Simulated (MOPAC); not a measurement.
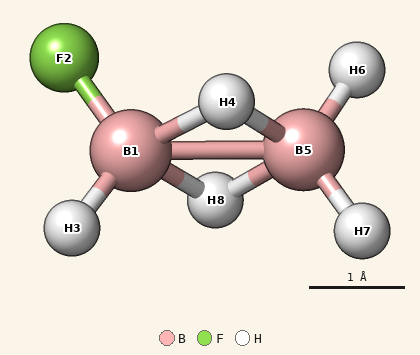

Fig. 1: The starting structure (ball-and-stick view, seen at a tilt; atoms are numbered from 1 in the order of the input). Bond lengths as drawn: B–B 1.83 Å, B–F 1.34 Å and B–H 1.17 to 1.36 Å.

## Geometry relaxation, with input and output: B₂H₅F (part 1 of 2)

B₂H₅F (diborane mono F), computed with PM6-D3H4, closed shell, dispersion D3H4, COSMO solvent methanol (MOPAC 23.2.5).

The geometry comes from this level: GFN2-xTB.

## Output
```
MOPAC v23.2.5
PM6-D3H4 CALCULATION RESULTS

 *  PM6-D3H4   - CORRECT DISPERSION AND HYDROGEN BOND TERMS USING THE D3H4 METHOD
 *  EPS=32.6   - USE COSMO IMPLICIT SOLVATION MODEL
 *  LBFGS      - USE THE LBFGS GEOMETRY OPTIMIZER
 *  THREADS=1  - MULTI-THREADING NOT USED
 *  CYCLES=    - DO A MAXIMUM OF 200 STEPS
 *  GNORM      - EXIT WHEN GRADIENT NORM DROPS BELOW 0.100
 *  AUX        - OUTPUT AUXILIARY INFORMATION
PM6-D3H4 GNORM=0.1 EPS=32.6 LBFGS CYCLES=200 THREADS=1 AUX(PRECISION=6)
 mol.xyz

   ATOM   CHEMICAL          X               Y               Z
  NUMBER   SYMBOL      (ANGSTROMS)     (ANGSTROMS)     (ANGSTROMS)

     1       B         -0.13274000  *   0.87372000  *  -0.20055000  *
     2       F         -0.26126000  *   1.21159000  *  -1.48875000  *
     3       H         -0.20225000  *   1.75475000  *   0.57470000  *
     4       H          0.96380000  *   0.09175000  *  -0.02245000  *
     5       B          0.13633000  *  -0.87715000  *   0.24281000  *
     6       H          0.19448000  *  -1.71233000  *  -0.57573000  *
     7       H          0.24860000  *  -1.17679000  *   1.36971000  *
     8       H         -0.94695000  *  -0.16554000  *   0.10026000  *

          CARTESIAN COORDINATES

    NO.       ATOM           X           Y           Z

     1         B         -0.1327      0.8737     -0.2006
     2         F         -0.2613      1.2116     -1.4888
     3         H         -0.2023      1.7548      0.5747
     4         H          0.9638      0.0917     -0.0225
     5         B          0.1363     -0.8772      0.2428
     6         H          0.1945     -1.7123     -0.5757
     7         H          0.2486     -1.1768      1.3697
     8         H         -0.9470     -0.1655      0.1003

           Empirical Formula: H5 B2 F  =     8 atoms

      MOLECULAR POINT GROUP   :   Cs

      RHF CALCULATION, NO. OF DOUBLY OCCUPIED LEVELS = 9

          Geometry optimization using L-BFGS
 CYCLE:     1 TIME:   0.008 TIME LEFT:  2.00D  GRAD.:    67.267 HEAT: -68.28559
 CYCLE:     2 TIME:   0.000 TIME LEFT:  2.00D  GRAD.:    66.667 HEAT: -68.33068
 CYCLE:     3 TIME:   0.000 TIME LEFT:  2.00D  GRAD.:    21.024 HEAT: -71.99601
 CYCLE:     4 TIME:   0.004 TIME LEFT:  2.00D  GRAD.:    66.649 HEAT: -68.33051
 CYCLE:     5 TIME:   0.000 TIME LEFT:  2.00D  GRAD.:    21.025 HEAT: -71.99720
 CYCLE:     6 TIME:   0.004 TIME LEFT:  2.00D  GRAD.:    17.608 HEAT: -72.49090
 CYCLE:     7 TIME:   0.000 TIME LEFT:  2.00D  GRAD.:    13.084 HEAT: -72.91335
 CYCLE:     8 TIME:   0.000 TIME LEFT:  2.00D  GRAD.:     8.708 HEAT: -73.04669
 CYCLE:     9 TIME:   0.004 TIME LEFT:  2.00D  GRAD.:     4.446 HEAT: -73.08497
 CYCLE:    10 TIME:   0.000 TIME LEFT:  2.00D  GRAD.:     3.318 HEAT: -73.10696
 CYCLE:    11 TIME:   0.000 TIME LEFT:  2.00D  GRAD.:     2.582 HEAT: -73.10543
 CYCLE:    12 TIME:   0.004 TIME LEFT:  2.00D  GRAD.:     1.931 HEAT: -73.10925
 CYCLE:    13 TIME:   0.000 TIME LEFT:  2.00D  GRAD.:     1.010 HEAT: -73.11152
 CYCLE:    14 TIME:   0.004 TIME LEFT:  2.00D  GRAD.:     0.957 HEAT: -73.11263
 CYCLE:    15 TIME:   0.000 TIME LEFT:  2.00D  GRAD.:     0.914 HEAT: -73.11439
 CYCLE:    16 TIME:   0.000 TIME LEFT:  2.00D  GRAD.:     1.014 HEAT: -73.11604
 CYCLE:    17 TIME:   0.004 TIME LEFT:  2.00D  GRAD.:     2.304 HEAT: -73.11890
 CYCLE:    18 TIME:   0.000 TIME LEFT:  2.00D  GRAD.:     1.231 HEAT: -73.12166
 CYCLE:    19 TIME:   0.004 TIME LEFT:  2.00D  GRAD.:     0.934 HEAT: -73.12514
 CYCLE:    20 TIME:   0.000 TIME LEFT:  2.00D  GRAD.:     0.784 HEAT: -73.12556
 CYCLE:    21 TIME:   0.000 TIME LEFT:  2.00D  GRAD.:     0.881 HEAT: -73.12615
 CYCLE:    22 TIME:   0.004 TIME LEFT:  2.00D  GRAD.:     0.184 HEAT: -73.12613
 CYCLE:    23 TIME:   0.000 TIME LEFT:  2.00D  GRAD.:     0.133 HEAT: -73.12617
 CYCLE:    24 TIME:   0.004 TIME LEFT:  2.00D  GRAD.:     0.125 HEAT: -73.12620
 CYCLE:    25 TIME:   0.000 TIME LEFT:  2.00D  GRAD.:     0.250 HEAT: -73.12619
 CYCLE:    26 TIME:   0.000 TIME LEFT:  2.00D  GRAD.:     0.277 HEAT: -73.12641
 CYCLE:    27 TIME:   0.004 TIME LEFT:  2.00D  GRAD.:     0.608 HEAT: -73.12657
 CYCLE:    28 TIME:   0.000 TIME LEFT:  2.00D  GRAD.:     0.648 HEAT: -73.12563
 CYCLE:    29 TIME:   0.000 TIME LEFT:  2.00D  GRAD.:     0.642 HEAT: -73.12796
 CYCLE:    30 TIME:   0.004 TIME LEFT:  2.00D  GRAD.:     0.839 HEAT: -73.12812
 CYCLE:    31 TIME:   0.000 TIME LEFT:  2.00D  GRAD.:     0.990 HEAT: -73.12915
 CYCLE:    32 TIME:   0.004 TIME LEFT:  2.00D  GRAD.:     1.163 HEAT: -73.12777
 CYCLE:    33 TIME:   0.000 TIME LEFT:  2.00D  GRAD.:     1.327 HEAT: -73.12608
 CYCLE:    34 TIME:   0.000 TIME LEFT:  2.00D  GRAD.:     1.572 HEAT: -73.12509
 CYCLE:    35 TIME:   0.004 TIME LEFT:  2.00D  GRAD.:     1.664 HEAT: -73.12415
 CYCLE:    36 TIME:   0.000 TIME LEFT:  2.00D  GRAD.:     1.977 HEAT: -73.12240
 CYCLE:    37 TIME:   0.000 TIME LEFT:  2.00D  GRAD.:     2.147 HEAT: -73.11804
 CYCLE:    38 TIME:   0.004 TIME LEFT:  2.00D  GRAD.:     2.335 HEAT: -73.11929
 CYCLE:    39 TIME:   0.000 TIME LEFT:  2.00D  GRAD.:     2.642 HEAT: -73.11224
 CYCLE:    40 TIME:   0.004 TIME LEFT:  2.00D  GRAD.:     3.110 HEAT: -73.10441
 CYCLE:    41 TIME:   0.000 TIME LEFT:  2.00D  GRAD.:     3.595 HEAT: -73.09918
 CYCLE:    42 TIME:   0.000 TIME LEFT:  2.00D  GRAD.:    32.666 HEAT: -72.40537
 CYCLE:    43 TIME:   0.004 TIME LEFT:  2.00D  GRAD.:    24.553 HEAT: -72.74037
 CYCLE:    44 TIME:   0.000 TIME LEFT:  2.00D  GRAD.:    19.913 HEAT: -72.85698
 CYCLE:    45 TIME:   0.000 TIME LEFT:  2.00D  GRAD.:    13.497 HEAT: -72.95791
 CYCLE:    46 TIME:   0.004 TIME LEFT:  2.00D  GRAD.:    18.010 HEAT: -72.91947
 CYCLE:    47 TIME:   0.000 TIME LEFT:  2.00D  GRAD.:    14.382 HEAT: -72.98938
 CYCLE:    48 TIME:   0.004 TIME LEFT:  2.00D  GRAD.:    42.363 HEAT: -72.28559
 CYCLE:    49 TIME:   0.000 TIME LEFT:  2.00D  GRAD.:   101.687 HEAT: -69.94043
 CYCLE:    50 TIME:   0.004 TIME LEFT:  2.00D  GRAD.:    24.439 HEAT: -72.70606
 CYCLE:    51 TIME:   0.000 TIME LEFT:  2.00D  GRAD.:     7.463 HEAT: -73.06806
 CYCLE:    52 TIME:   0.000 TIME LEFT:  2.00D  GRAD.:    43.434 HEAT: -71.65060
 CYCLE:    53 TIME:   0.004 TIME LEFT:  2.00D  GRAD.:    27.583 HEAT: -72.70834
 CYCLE:    54 TIME:   0.000 TIME LEFT:  2.00D  GRAD.:   207.992 HEAT: -48.23864
 CYCLE:    55 TIME:   0.004 TIME LEFT:  2.00D  GRAD.:   161.918 HEAT: -46.51337
 CYCLE:    56 TIME:   0.000 TIME LEFT:  2.00D  GRAD.:   429.623 HEAT: -28.92327
 CYCLE:    57 TIME:   0.000 TIME LEFT:  2.00D  GRAD.:   166.848 HEAT: -42.41422
 CYCLE:    58 TIME:   0.004 TIME LEFT:  2.00D  GRAD.:   377.431 HEAT: -34.00859
 CYCLE:    59 TIME:   0.000 TIME LEFT:  2.00D  GRAD.:   609.424 HEAT:  54.54954
 CYCLE:    60 TIME:   0.004 TIME LEFT:  2.00D  GRAD.:   421.633 HEAT:  8.943675
 CYCLE:    61 TIME:   0.000 TIME LEFT:  2.00D  GRAD.:   325.130 HEAT:  3.964443

           HEAT OF FORMATION IS ESSENTIALLY STATIONARY

          CURRENT BEST VALUE OF HEAT OF FORMATION =    -73.129190

 PM6-D3H4 GNORM=0.1 EPS=32.6 LBFGS CYCLES=200 THREADS=1 AUX(PRECISION=6)
 mol.xyz

  B    -0.12676053 +1   0.84776363 +1  -0.20392350 +1
  F    -0.25138789 +1   1.10622137 +1  -1.53766458 +1
  H    -0.20417438 +1   1.75935567 +1   0.55994157 +1
  H     1.06782739 +1   0.07719696 +1   0.00667111 +1
  B     0.12377372 +1  -0.80865686 +1   0.23755485 +1
  H     0.18170048 +1  -1.65735573 +1  -0.60570458 +1
  H     0.24931453 +1  -1.11727620 +1   1.38996407 +1
  H    -1.04028333 +1  -0.20724884 +1   0.15316107 +1

 -------------------------------------------------------------------------------
 PM6-D3H4 GNORM=0.1 EPS=32.6 LBFGS CYCLES=200 THREADS=1 AUX(PRECISION=6)
 mol.xyz

     HERBERTS TEST WAS SATISFIED IN BFGS
     SCF FIELD WAS ACHIEVED

                              PM6-D3H4 CALCULATION

          FINAL HEAT OF FORMATION =        -73.12919 KCAL/MOL =    -305.97253 KJ/MOL
          VAN DER WAALS AREA      =         87.83 SQUARE ANGSTROMS

          DIELECTRIC ENERGY       =         -0.17113 EV
          COSMO AREA              =         87.83 SQUARE ANGSTROMS
          COSMO VOLUME            =         70.62 CUBIC ANGSTROMS

          GRADIENT NORM           =          0.98985          =       0.34997 PER ATOM
          IONIZATION POTENTIAL    =         11.734783 EV
          HOMO LUMO ENERGIES (EV) =        -11.735 -0.156
          NO. OF FILLED LEVELS    =          9
          MOLECULAR WEIGHT        =         45.6579         POINT GROUP:  Cs

          MOLECULAR DIMENSIONS (Angstroms)

            Atom       Atom       Distance
            H     7    F     2     3.71021
            H     6    H     3     3.43357
            H     8    H     4     2.13225

          SCF CALCULATIONS        =         64

          WALL-CLOCK TIME         =      0.102 SECONDS
          COMPUTATION TIME        =      0.100 SECONDS

   ATOM   CHEMICAL          X               Y               Z
  NUMBER   SYMBOL      (ANGSTROMS)     (ANGSTROMS)     (ANGSTROMS)

     1       B         -0.12676053  *   0.84776363  *  -0.20392350  *
     2       F         -0.25138789  *   1.10622137  *  -1.53766458  *
     3       H         -0.20417438  *   1.75935567  *   0.55994157  *
     4       H          1.06782739  *   0.07719696  *   0.00667111  *
     5       B          0.12377372  *  -0.80865686  *   0.23755485  *
     6       H          0.18170048  *  -1.65735573  *  -0.60570458  *
     7       H          0.24931453  *  -1.11727620  *   1.38996407  *
     8       H         -1.04028333  *  -0.20724884  *   0.15316107  *

                             CARTESIAN COORDINATES

   1    B       -0.126760527     0.847763633    -0.203923498
   2    F       -0.251387886     1.106221368    -1.537664581
   3    H       -0.204174378     1.759355668     0.559941569
   4    H        1.067827387     0.077196964     0.006671108
   5    B        0.123773722    -0.808656861     0.237554852
   6    H        0.181700482    -1.657355729    -0.605704582
   7    H        0.249314532    -1.117276199     1.389964068
   8    H       -1.040283332    -0.207248845     0.153161065

           Empirical Formula: H5 B2 F  =     8 atoms

      MOLECULAR POINT GROUP   :   Cs

                  EIGENVALUES
 -40.87742 -22.31412 -17.59331 -16.54218 -16.43363 -14.37853 -12.96449 -12.22015
 -11.73478  -0.15558   0.24202   2.08684   3.02427   4.07380   4.17357   4.85322
   5.37481

              NET ATOMIC CHARGES AND DIPOLE CONTRIBUTIONS

  ATOM NO.   TYPE          CHARGE      No. of ELECS.   s-Pop       p-Pop
    1          B           0.329458        2.6705     1.01277     1.65777
    2          F          -0.325789        7.3258     1.95334     5.37245
    3          H           0.076463        0.9235     0.92354
    4          H           0.129748        0.8703     0.87025
    5          B          -0.525748        3.5257     1.08050     2.44525
    6          H           0.089402        0.9106     0.91060
    7          H           0.096904        0.9031     0.90310
    8          H           0.129560        0.8704     0.87044
 DIPOLE           X         Y         Z       TOTAL
 POINT-CHG.     0.017     0.986     2.176     2.389
 HYBRID        -0.038    -0.006    -0.645     0.646
 SUM           -0.021     0.980     1.531     1.818

          ATOMIC ORBITAL ELECTRON POPULATIONS

     Atom    s        px        py        pz
    1  B   1.01277   0.38847   0.65031   0.61900
    2  F   1.95334   1.94012   1.94824   1.48409
    3  H   0.92354
    4  H   0.87025
    5  B   1.08050   0.65130   0.79130   1.00264
    6  H   0.91060
    7  H   0.90310
    8  H   0.87044

 *                    *
 * JOB ENDED NORMALLY *
 *                    *

 TOTAL JOB TIME:             0.10 SECONDS

 == MOPAC DONE ==
```

## Trajectory as extended XYZ (Å, eV, eV/Å), 13 of the 61 frames kept, from step=0 to step=60
```
8
Properties=species:S:1:pos:R:3:forces:R:3 step=0 energy=-2.96114
B    -0.1327    0.8737   -0.2006    0.1303  -0.4497   0.7658
F    -0.2613    1.2116   -1.4888   -0.0916   0.1081  -1.2122
H    -0.2023    1.7548    0.5747   -0.0025   0.2781   0.4690
H     0.9638    0.0917   -0.0225    1.3247  -0.0722   0.0071
B     0.1363   -0.8771    0.2428   -0.1752   1.0261  -0.3425
H     0.1945   -1.7123   -0.5757    0.0156  -0.4072  -0.6304
H     0.2486   -1.1768    1.3697    0.0504  -0.0230   0.7595
H    -0.9469   -0.1655    0.1003   -1.2516  -0.4603   0.1837
8
Properties=species:S:1:pos:R:3:forces:R:3 step=5 energy=-3.14350
B    -0.1290    0.8619   -0.1876    0.0106  -0.2022  -0.2641
F    -0.2615    1.2008   -1.5159    0.0551  -0.2377   0.3383
H    -0.2010    1.7581    0.5951    0.0178  -0.0811   0.0654
H     1.0471    0.0863   -0.0215    0.0469  -0.1165   0.0435
B     0.1290   -0.8375    0.2292   -0.0420   0.2603  -0.0480
H     0.1931   -1.7108   -0.5976   -0.0320   0.2778   0.0307
H     0.2478   -1.1635    1.3858   -0.0432   0.2268  -0.2155
H    -1.0255   -0.1952    0.1123   -0.0134  -0.1272   0.0496
8
Properties=species:S:1:pos:R:3:forces:R:3 step=10 energy=-3.17015
B    -0.1284    0.8541   -0.1900    0.0036  -0.0058   0.0342
F    -0.2559    1.1622   -1.5116   -0.0004  -0.0151  -0.0211
H    -0.1964    1.7356    0.6097    0.0004  -0.0135  -0.0180
H     1.0670    0.0678   -0.0122    0.0207   0.0299   0.0031
B     0.1247   -0.8122    0.2218   -0.0007  -0.0304  -0.0565
H     0.1869   -1.6681   -0.6153   -0.0033   0.0267   0.0011
H     0.2416   -1.1206    1.3734    0.0049  -0.0141   0.0507
H    -1.0395   -0.2188    0.1243   -0.0253   0.0223   0.0065
```
